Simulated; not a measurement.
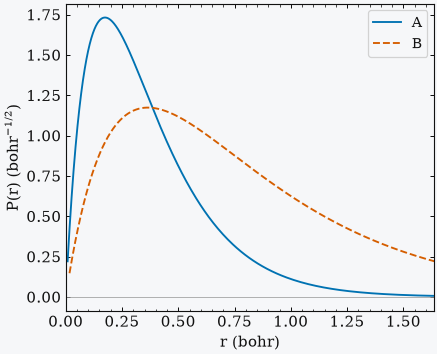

Two nuclei with the same 2 electrons, 1s2, were computed: C⁴⁺; Li⁺. Level of theory: scalar-relativistic Kohn-Sham, LDA (Slater exchange, Perdew-Wang correlation), spin-polarised, spherical densities, finite nucleus. Computed with the in-house radial solver.

The plot shows P(r) = r R(r) of the 1s down orbital in both runs (large components where relativistic).

Q: Assign A and B.

Answer: A is C⁴⁺ (⟨r⟩ = 0.269 bohr, eigenvalue −354.8 eV); B is Li⁺ (⟨r⟩ = 0.585 bohr, eigenvalue −59.6 eV). The larger nuclear charge pulls the orbital in.

Time and hardware: of two timed runs behind this, the shorter needed 0.32 s of wall time and the longer 0.34 s, on one thread (processor not recorded).
